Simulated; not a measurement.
# Bond angles in 62SiO₂–21K₂O–18CaO (mol %) glass

A 62SiO₂–21K₂O–18CaO (mol %) glass at 2.53 g/cm³. The cell comes from a melt at 4000 K, run with the pair potential of Pedone and co-workers (2006) and cooled to 300 K at 10 K/ps; the structure is a snapshot at 300 K.

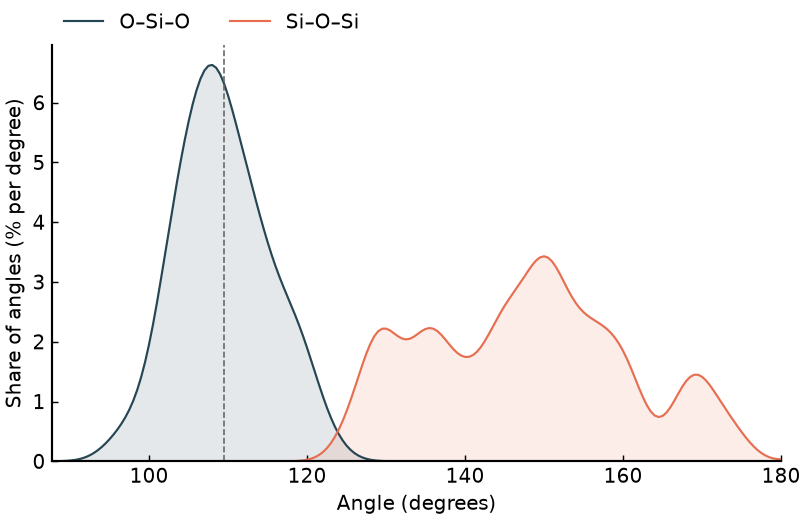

The O–Si–O angles average 109.4° with a standard deviation of 5.6°; every Si atom has four neighbours, and a regular tetrahedron has 109.5° (dashed). The Si–O–Si angles average 147.7° with a standard deviation of 12.7°. The order is thus within the units; the joints between them vary far more. The curves are smoothed by 2.5°.

Values given without a source come from calculations.

The run (SCF and DOS, PBE, K16Ca7Si24O63, 110 atoms, k-mesh 1×1×1, cutoff 420 eV) took 19 s on 8 threads of Arm Neoverse V2, shared host.
